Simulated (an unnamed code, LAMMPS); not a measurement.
# Structural relaxation of a frame of liquid Al2O3 from 3000 K (175 atoms), part 2 of 3

Wanted: the relaxed structure of a frame of liquid Al2O3 from 3000 K (175 atoms) and its electronic structure.

unnamed code; Kohn-Sham DFT, revPBE, PAW (set soft_2), plane waves.

The cell: 70 Al and 105 O. The starting topology of bonds comes from the classical model. Only the Γ point is sampled, in a cell whose shortest periodic width is 13 Å.

So far. Step 3 (Single point at the start): Neighbours are counted within 2.49 Å (O-Al).

## Step 4: Relaxation

With the cell held, the atoms are moved downhill towards a nearby minimum.

input.yaml reads:

```yaml
crystal:
  lattice:
    - [12.8697, 0.0, 0.0]
    - [0.0, 12.8697, 0.0]
    - [0.0, 0.0, 12.8697]
  atoms:
    [... the 175 atom lines of step 3 ...]
kpoints:
  mp_grid: { grid: [1, 1, 1] }
hamiltonian:
  xc: revpbe
scf:
  occupations: { method: gaussian, width: 0.025 }
output:
  forces: true
relax:
  f_tol: 0.05
  max_steps: 200
```

Launch:

```bash
dft run input.yaml --threads 4 --pin off --max-ram 8192MiB --backend cpu --events-out ev --progress --plain --runs-dir out
```

Numbers of over 12 decimals in the logs are rounded to 6 here.

What it wrote:

```text
[...]
Crystal: 175 atoms, lattice volume = 2131.598 Å³
Basis set: ecut = 420 eV, 41851 PW (Γ), exchange–correlation on 180×180×180 points (8 copies of the dense FFT grid, shifted against one another)
Bands: 595, of which v1, the nominal top of the filled ones, is band 420 counted from 1 (419 counted from 0)
Symmetry: 1 space group operations
[...]
k-points: 1
[...]
SCF iter   1: F=—  HF=-97606.142808 eV  |F-HF|=—  |Δ(HF+E_count)|=         —  Δρ=5.60e-3  dr2=1.12e0  ethr=1.77e-3  ⟨swp⟩=6.0  Hψ=2671  notcnv=0  defer=67
[...]
SCF iter   9: F=-97605.945429 eV  HF=-97605.945422 eV  |F-HF|=7.15e-6  |Δ(HF+E_count)|=   2.53e-5  Δρ=1.66e-5  dr2=6.90e-6  ethr=7.44e-9  ⟨swp⟩=4.0  Hψ=1751  notcnv=0
SCF 1 converged in 9 iterations: F = -97605.945429 eV  dr2 = 6.90e-6
[...]
relax step   1: F+E_penalty+E_count = -97605.94542881 eV  Δ(F+E_penalty+E_count) = +0.000e0 eV  max|allowed force component| = 1.483e1 eV/Å  Δτ_max = 0.0000 Å  (9 SCF iters, dr2 threshold 6.25e-5 eV, accepted)
[...]
relax step   2: F+E_penalty+E_count = -97647.29927048 eV  Δ(F+E_penalty+E_count) = -4.135e1 eV  max|allowed force component| = 6.270e0 eV/Å  Δτ_max = 0.1984 Å  (9 SCF iters, dr2 threshold 1.00e-4 eV, accepted)
[...]
relax step   3: F+E_penalty+E_count = -97671.10112124 eV  Δ(F+E_penalty+E_count) = -2.380e1 eV  max|allowed force component| = 2.275e0 eV/Å  Δτ_max = 0.1952 Å  (8 SCF iters, dr2 threshold 1.00e-4 eV, accepted)
relax step   4: F+E_penalty+E_count = -97680.42612900 eV  Δ(F+E_penalty+E_count) = -9.325e0 eV  max|allowed force component| = 1.447e0 eV/Å  Δτ_max = 0.1950 Å  (8 SCF iters, dr2 threshold 1.00e-4 eV, accepted)
relax step   5: F+E_penalty+E_count = -97685.52634959 eV  Δ(F+E_penalty+E_count) = -5.100e0 eV  max|allowed force component| = 1.294e0 eV/Å  Δτ_max = 0.1946 Å  (8 SCF iters, dr2 threshold 1.00e-4 eV, accepted)
relax step   6: F+E_penalty+E_count = -97689.43414155 eV  Δ(F+E_penalty+E_count) = -3.908e0 eV  max|allowed force component| = 1.053e0 eV/Å  Δτ_max = 0.2000 Å  (8 SCF iters, dr2 threshold 1.00e-4 eV, accepted)
relax step   7: F+E_penalty+E_count = -97692.36529305 eV  Δ(F+E_penalty+E_count) = -2.931e0 eV  max|allowed force component| = 7.485e-1 eV/Å  Δτ_max = 0.2000 Å  (8 SCF iters, dr2 threshold 1.00e-4 eV, accepted)
relax step   8: F+E_penalty+E_count = -97694.62024752 eV  Δ(F+E_penalty+E_count) = -2.255e0 eV  max|allowed force component| = 1.179e0 eV/Å  Δτ_max = 0.1914 Å  (8 SCF iters, dr2 threshold 1.00e-4 eV, accepted)
relax step   9: F+E_penalty+E_count = -97696.20982344 eV  Δ(F+E_penalty+E_count) = -1.590e0 eV  max|allowed force component| = 1.119e0 eV/Å  Δτ_max = 0.2000 Å  (8 SCF iters, dr2 threshold 1.00e-4 eV, accepted)
relax step  10: F+E_penalty+E_count = -97697.64944422 eV  Δ(F+E_penalty+E_count) = -1.440e0 eV  max|allowed force component| = 8.401e-1 eV/Å  Δτ_max = 0.1942 Å  (6 SCF iters, dr2 threshold 1.00e-4 eV, accepted)
relax step  11: F+E_penalty+E_count = -97698.71726439 eV  Δ(F+E_penalty+E_count) = -1.068e0 eV  max|allowed force component| = 8.504e-1 eV/Å  Δτ_max = 0.2000 Å  (6 SCF iters, dr2 threshold 1.00e-4 eV, accepted)
relax step  12: F+E_penalty+E_count = -97699.77142209 eV  Δ(F+E_penalty+E_count) = -1.054e0 eV  max|allowed force component| = 7.396e-1 eV/Å  Δτ_max = 0.2000 Å  (8 SCF iters, dr2 threshold 1.00e-4 eV, accepted)
relax step  13: F+E_penalty+E_count = -97700.50378787 eV  Δ(F+E_penalty+E_count) = -7.324e-1 eV  max|allowed force component| = 5.961e-1 eV/Å  Δτ_max = 0.1951 Å  (6 SCF iters, dr2 threshold 1.00e-4 eV, accepted)
relax step  14: F+E_penalty+E_count = -97701.19515466 eV  Δ(F+E_penalty+E_count) = -6.914e-1 eV  max|allowed force component| = 2.621e-1 eV/Å  Δτ_max = 0.2000 Å  (8 SCF iters, dr2 threshold 1.00e-4 eV, accepted)
relax step  15: F+E_penalty+E_count = -97701.63540150 eV  Δ(F+E_penalty+E_count) = -4.402e-1 eV  max|allowed force component| = 2.186e-1 eV/Å  Δτ_max = 0.2000 Å  (8 SCF iters, dr2 threshold 1.33e-5 eV, accepted)
relax step  16: F+E_penalty+E_count = -97701.98000252 eV  Δ(F+E_penalty+E_count) = -3.446e-1 eV  max|allowed force component| = 4.599e-1 eV/Å  Δτ_max = 0.1950 Å  (8 SCF iters, dr2 threshold 9.24e-6 eV, accepted)
relax step  17: F+E_penalty+E_count = -97702.38358013 eV  Δ(F+E_penalty+E_count) = -4.036e-1 eV  max|allowed force component| = 6.609e-1 eV/Å  Δτ_max = 0.1951 Å  (6 SCF iters, dr2 threshold 1.00e-4 eV, accepted)
relax step  18: F+E_penalty+E_count = -97702.92281325 eV  Δ(F+E_penalty+E_count) = -5.392e-1 eV  max|allowed force component| = 6.188e-1 eV/Å  Δτ_max = 0.2000 Å  (6 SCF iters, dr2 threshold 1.00e-4 eV, accepted)
relax step  19: F+E_penalty+E_count = -97703.34174265 eV  Δ(F+E_penalty+E_count) = -4.189e-1 eV  max|allowed force component| = 3.941e-1 eV/Å  Δτ_max = 0.2000 Å  (6 SCF iters, dr2 threshold 1.00e-4 eV, accepted)
relax step  20: F+E_penalty+E_count = -97703.82102454 eV  Δ(F+E_penalty+E_count) = -4.793e-1 eV  max|allowed force component| = 3.589e-1 eV/Å  Δτ_max = 0.2000 Å  (7 SCF iters, dr2 threshold 6.30e-5 eV, accepted)
relax step  21: F+E_penalty+E_count = -97704.18390420 eV  Δ(F+E_penalty+E_count) = -3.629e-1 eV  max|allowed force component| = 7.953e-1 eV/Å  Δτ_max = 0.1925 Å  (6 SCF iters, dr2 threshold 5.22e-5 eV, accepted)
relax step  22: F+E_penalty+E_count = -97704.62792650 eV  Δ(F+E_penalty+E_count) = -4.440e-1 eV  max|allowed force component| = 1.026e0 eV/Å  Δτ_max = 0.2000 Å  (6 SCF iters, dr2 threshold 1.00e-4 eV, accepted)
relax step  23: F+E_penalty+E_count = -97705.01886034 eV  Δ(F+E_penalty+E_count) = -3.909e-1 eV  max|allowed force component| = 9.427e-1 eV/Å  Δτ_max = 0.1945 Å  (6 SCF iters, dr2 threshold 1.00e-4 eV, accepted)
relax step  24: F+E_penalty+E_count = -97705.38183839 eV  Δ(F+E_penalty+E_count) = -3.630e-1 eV  max|allowed force component| = 5.821e-1 eV/Å  Δτ_max = 0.2000 Å  (6 SCF iters, dr2 threshold 1.00e-4 eV, accepted)
[...]
relax step  29: F+E_penalty+E_count = -97706.25169840 eV  Δ(F+E_penalty+E_count) = +4.814e-2 eV  max|allowed force component| = 2.317e0 eV/Å  Δτ_max = 0.1936 Å  (7 SCF iters, dr2 threshold 3.17e-5 eV, rejected (line search))
relax step  30: F+E_penalty+E_count = -97706.48439682 eV  Δ(F+E_penalty+E_count) = -1.846e-1 eV  max|allowed force component| = 1.844e-1 eV/Å  Δτ_max = 0.0968 Å  (10 SCF iters, accepted)
[...]
relax step  41: F+E_penalty+E_count = -97709.10791275 eV  Δ(F+E_penalty+E_count) = -8.224e-2 eV  max|allowed force component| = 4.361e-1 eV/Å  Δτ_max = 0.1935 Å  (10 SCF iters, accepted)
relax step  42: F+E_penalty+E_count = -97709.28142431 eV  Δ(F+E_penalty+E_count) = -1.735e-1 eV  max|allowed force component| = 5.697e-1 eV/Å  Δτ_max = 0.1946 Å  (6 SCF iters, dr2 threshold 1.00e-4 eV, accepted)
relax step  43: F+E_penalty+E_count = -97709.62592430 eV  Δ(F+E_penalty+E_count) = -3.445e-1 eV  max|allowed force component| = 3.150e-1 eV/Å  Δτ_max = 0.2000 Å  (7 SCF iters, dr2 threshold 1.00e-4 eV, accepted)
relax step  44: F+E_penalty+E_count = -97709.77644333 eV  Δ(F+E_penalty+E_count) = -1.505e-1 eV  max|allowed force component| = 5.820e-1 eV/Å  Δτ_max = 0.2000 Å  (6 SCF iters, dr2 threshold 3.03e-5 eV, accepted)
relax step  45: F+E_penalty+E_count = -97710.02479225 eV  Δ(F+E_penalty+E_count) = -2.483e-1 eV  max|allowed force component| = 8.288e-1 eV/Å  Δτ_max = 0.2000 Å  (6 SCF iters, dr2 threshold 1.00e-4 eV, accepted)
relax step  46: F+E_penalty+E_count = -97710.56053057 eV  Δ(F+E_penalty+E_count) = -5.357e-1 eV  max|allowed force component| = 5.482e-1 eV/Å  Δτ_max = 0.2000 Å  (6 SCF iters, dr2 threshold 1.00e-4 eV, accepted)
relax step  47: F+E_penalty+E_count = -97710.82600156 eV  Δ(F+E_penalty+E_count) = -2.655e-1 eV  max|allowed force component| = 3.579e-1 eV/Å  Δτ_max = 0.2000 Å  (6 SCF iters, dr2 threshold 1.00e-4 eV, accepted)
relax step  48: F+E_penalty+E_count = -97710.99400781 eV  Δ(F+E_penalty+E_count) = -1.680e-1 eV  max|allowed force component| = 2.777e-1 eV/Å  Δτ_max = 0.2000 Å  (6 SCF iters, dr2 threshold 5.46e-5 eV, accepted)
relax step  49: F+E_penalty+E_count = -97710.89886075 eV  Δ(F+E_penalty+E_count) = +9.515e-2 eV  max|allowed force component| = 8.771e-1 eV/Å  Δτ_max = 0.1941 Å  (6 SCF iters, dr2 threshold 3.29e-5 eV, rejected (line search))
relax step  50: F+E_penalty+E_count = -97711.04415059 eV  Δ(F+E_penalty+E_count) = -5.014e-2 eV  max|allowed force component| = 6.142e-2 eV/Å  Δτ_max = 0.0970 Å  (9 SCF iters, accepted)
relax step  51: F+E_penalty+E_count = -97711.04582749 eV  Δ(F+E_penalty+E_count) = -1.677e-3 eV  max|allowed force component| = 6.017e-2 eV/Å  Δτ_max = 0.0220 Å  (8 SCF iters, accepted)
relax step  52: F+E_penalty+E_count = -97711.04612612 eV  Δ(F+E_penalty+E_count) = -2.986e-4 eV  max|allowed force component| = 5.593e-2 eV/Å  Δτ_max = 0.0115 Å  (7 SCF iters, accepted)
relax step  53: F+E_penalty+E_count = -97711.04610401 eV  Δ(F+E_penalty+E_count) = +2.212e-5 eV  max|allowed force component| = 3.227e-2 eV/Å  Δτ_max = 0.0199 Å  (6 SCF iters, dr2 threshold 2.70e-6 eV, accepted)
[...]
relax step  54: F+E_penalty+E_count = -97711.04610428 eV  Δ(F+E_penalty+E_count) = -2.719e-7 eV  max|allowed force component| = 3.218e-2 eV/Å  Δτ_max = 0.0000 Å  (4 SCF iters, accepted)
SCF converged after 4 iterations
Free energy (F): -97711.046104 eV
[...]
Internal energy: -97711.046104 eV  (E = F + TS)
E sigma→0 (E₀):  -97711.046104 eV
Fermi energy:    6.009899 eV
[...]
--- Forces (eV/Å), atoms counted from 1 ---
  atom   1  Al    -0.00627505    -0.00497862    -0.00324860
  atom   2  Al     0.00428342    -0.01254348     0.03050481
  atom   3  Al     0.00268921     0.00522310    -0.00927848
  atom   4  Al     0.00236695    -0.00133575    -0.00819744
  atom   5  Al     0.00749806    -0.00288643     0.00176760
  atom   6  Al    -0.00887765     0.00104926    -0.00443634
  atom   7  Al    -0.00144296     0.00205079    -0.00125035
  atom   8  Al    -0.00167039     0.00311896     0.01151488
  atom   9  Al     0.00129019     0.00018839     0.00249747
  atom  10  Al     0.01677643    -0.00201826     0.00516648
  atom  11  Al    -0.00194818    -0.00246469     0.00080483
  atom  12  Al    -0.00457911    -0.00680295     0.00148239
  atom  13  Al    -0.01281363     0.01034687    -0.00864186
  atom  14  Al     0.00023111    -0.01739349     0.00494824
[...]
atom 174  O     -0.00403883     0.00285104    -0.00270842
  atom 175  O     -0.00169010    -0.00367780     0.00068530
  max |Σ_I F_I| component: 7.97e-5 eV/Å
--- Relaxed structure (54 steps of the walk, 52 accepted, 0 SCFs on fresh bases) ---
  F+E_penalty+E_count = -97711.04610428 eV   max|allowed force component| = 3.218e-2 eV/Å
  atoms:
    - { symbol: Al, position: [0.876159, 0.031451, 0.204438] }
    - { symbol: Al, position: [0.055607, 0.034270, 0.998793] }
    - { symbol: Al, position: [0.792307, 0.970869, 1.011449] }
    - { symbol: Al, position: [0.638574, 0.100987, 0.142431] }
[...]
- { symbol: O, position: [0.544289, 0.086936, 0.469335] }
```

Wall time 19 min (4 threads of AMD EPYC 7R43, shared host); peak memory 3.2 GiB; 71 min of CPU time.

Step by step (22 of 54):

```csv
step,energy less that of the first step (eV),largest force component (eV/Å)
1,0.0000,14.8251
4,-74.4807,1.4469
6,-83.4887,1.0532
9,-90.2644,1.1192
11,-92.7718,0.8504
14,-95.2497,0.2621
16,-96.0346,0.4599
19,-97.3963,0.3941
21,-98.2385,0.7953
24,-99.4364,0.5821
26,-99.8819,0.2649
29,-100.3063,2.3167
31,-100.7032,0.2962
34,-101.4921,0.4251
36,-101.9506,0.7918
39,-102.9936,0.2212
41,-103.1625,0.4361
44,-103.8310,0.5819
46,-104.6151,0.5482
49,-104.9534,0.8771
51,-105.1004,0.0602
54,-105.1007,0.0322
```

Relaxation steps 29, 49 were tried and not accepted.

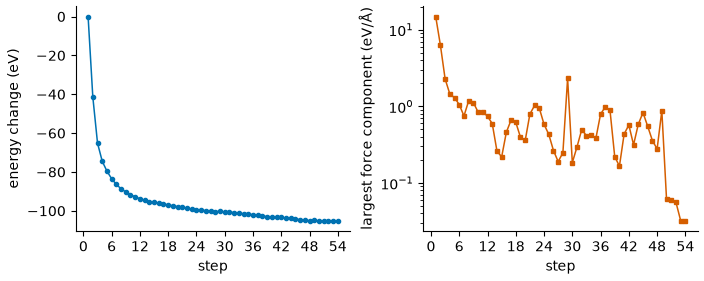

Energy and largest force along the relaxation.

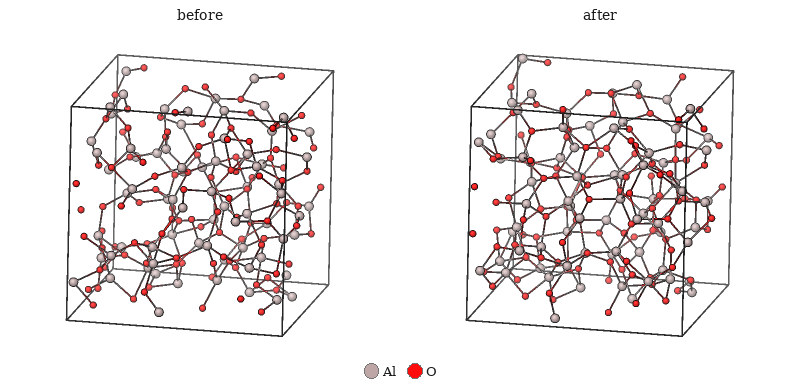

The structure before and after the relaxation, drawn at the same scale. Bonds to atoms that aren't drawn are left out.

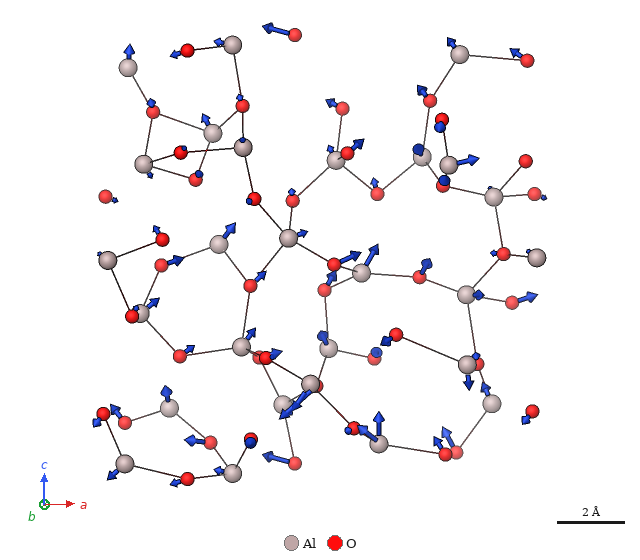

Displacements in the relaxation, scaled; the longest in the cell stands for 2.07 Å. Drawn is a slice 4 Å thick, seen along the normal of the ac plane. Bonds to atoms that aren't drawn are left out.

The atoms that moved most (Å):

```csv
atom,dx,dy,dz,length
O166,-1.553,-0.196,-1.360,2.074
Al10,-0.239,-1.503,-1.124,1.892
O75,1.507,-0.832,0.259,1.741
Al35,1.616,-0.460,-0.253,1.700
O97,0.903,1.331,-0.370,1.650
O95,-1.241,0.886,0.287,1.551
O82,0.312,-1.492,0.123,1.529
O77,-1.458,0.341,0.285,1.524
```

The relaxation changed the energy by -601 meV/atom, and atoms moved by 0.84 Å r.m.s., 2.1 Å at most.

## Step 5: Distances and neighbours after relaxation

Bonds before and after, by the cutoffs listed below:

```csv
pair,bonds before,bonds after,mean before (Å),mean after (Å),spread before (Å),spread after (Å)
O-Al,303,308,1.886,1.856,0.232,0.107
```

Density 2.78 g/cm³, 12.18 Å³ an atom.

g(r), total and by pair (bins of 0.2 Å):

```csv
r (Å),total,O-O,O-Al,Al-Al
1.60,0.06,0.00,0.12,0.00
1.80,3.98,0.00,8.29,0.00
2.00,0.87,0.00,1.81,0.00
2.20,0.07,0.00,0.14,0.00
2.40,0.18,0.41,0.06,0.00
2.60,0.67,1.55,0.07,0.50
2.80,1.25,2.73,0.13,1.29
3.00,1.48,2.69,0.42,2.00
3.20,1.28,1.41,0.71,2.73
3.40,0.99,0.64,0.84,2.20
3.60,0.91,0.54,1.23,0.75
3.80,0.82,0.55,1.19,0.31
4.00,0.88,0.56,1.31,0.30
4.20,1.07,0.60,1.54,0.73
4.40,1.09,0.90,1.34,0.81
4.60,1.03,0.83,1.29,0.70
4.80,0.99,1.02,0.97,0.97
5.00,1.02,1.23,0.77,1.30
5.20,1.03,1.42,0.68,1.23
5.40,0.90,1.27,0.62,0.90
5.60,1.00,1.22,0.71,1.33
5.80,1.06,1.10,0.98,1.25
6.00,1.02,0.82,1.12,1.18
6.20,1.00,0.90,1.15,0.83
```

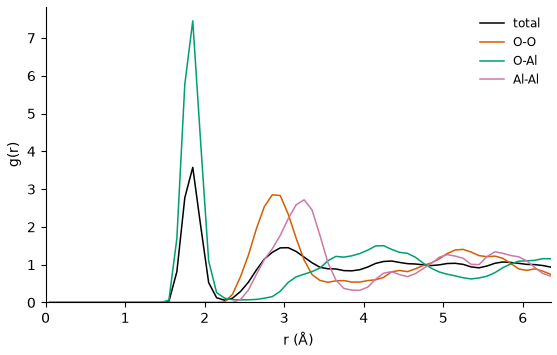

Pair distribution functions, lightly smoothed.

Bonds by pair of elements; cutoffs follow the first minimum of g(r), held within bounds set by covalent radii, and pairs that aren't listed don't count as bonded:

```csv
pair A-B,cutoff (Å),bonds,mean length (Å),spread (Å),shortest (Å),B about A,A about B
O-Al,2.49,308,1.86,0.107,1.68,2.93,4.4
```

How many atoms have how many bonded neighbours:

```csv
element,mean,2,3,4,5,6
Al,4.4,0,1,42,25,2
O,2.93,10,92,3,0,0
```

Bond angles, per cent of each kind in bins of 5°:

```csv
angle (°),O-Al-O,Al-O-Al
70–75,1.1,0.0
75–80,3.9,0.0
80–85,5.2,1.3
85–90,9.3,3.3
90–95,8.2,8.2
95–100,12.0,8.9
100–105,10.8,5.3
105–110,12.1,5.3
110–115,9.3,10.5
115–120,7.8,12.5
120–125,5.6,12.5
125–130,3.4,9.9
130–135,1.3,8.2
135–140,1.1,4.3
140–145,0.6,3.3
145–150,1.3,3.3
150–155,1.1,2.6
155–160,0.6,0.3
160–165,1.3,0.3
165–170,2.4,0.0
170–175,0.7,0.0
175–180,0.6,0.0
```

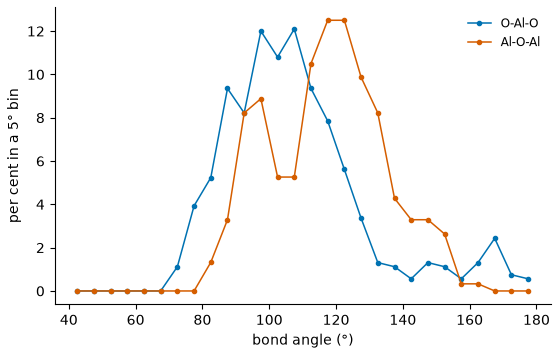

Distributions of the most common bond angles.

Bond angles (no mean is given where the spread exceeds 20°):

```csv
angle,count,mean (°),spread (°)
O-Al-O,535,-,-
Al-O-Al,304,117,17.2
```

Oxygen atoms by the number of network formers (Si, P, Ge, B, Al, As, Ga) bound to them:

```csv
network formers bound to O,O atoms,per cent
0,0,0
1,0,0
2,10,9.5
3,92,87.6
4,3,2.9
```

Network units: each former by its oxygen neighbours and how many of them bridge to another former:

```csv
former,O neighbours,bridging O,atoms
Al,3,3,1
Al,4,4,42
Al,5,5,25
Al,6,6,2
```

Bond length by coordination (bonds to H left out):

```csv
element,coordination,atoms,mean bond length (Å)
Al,3,1,1.73
Al,4,42,1.81
Al,5,25,1.91
Al,6,2,1.99
O,2,10,1.73
O,3,92,1.86
O,4,3,1.99
```

Rings of the network by King's shortest-path rule, up to 12 atoms, one path for each pair of neighbours; H, halogens, alkali and alkaline-earth atoms are left out, and the last column divides by all other atoms, bonded or not:

```csv
ring size (atoms),rings,per network atom
4,36,0.206
6,90,0.514
8,155,0.886
10,41,0.234
12,4,0.023
```

For some of the pairs, g(r) has its first main peak near 2.9 Å (O-O), 1.8 Å (O-Al) and 3.2 Å (Al-Al). By these cutoffs 60 % of Al atoms have 4 and 88 % of O atoms have 3 bonded neighbours. 10 % of the oxygens bridge two formers (Al) and 0 % are non-bridging; 88 % join three; 3 % join four. The commonest Al unit has 4 oxygens, 4 of them shared with other formers (42 of 70 atoms). Bonds at O atoms with 2 neighbours average 1.73 Å, against 1.99 Å at those with 4. Rings of 8 atoms are the most common (48 % of those counted); sizes run from 4 to 12, where the search stops.

[end of part 2 of 3]

[Logs are printed without paths, hosts, clocks, repeated set-up lines and the standing remarks that a program may print on its own settings, such as how far it seeks lower states.]

[Hosts, paths, dates, database ids (printed as entryN), source tags and the programs' standing remarks are cut or masked in the printed files.]
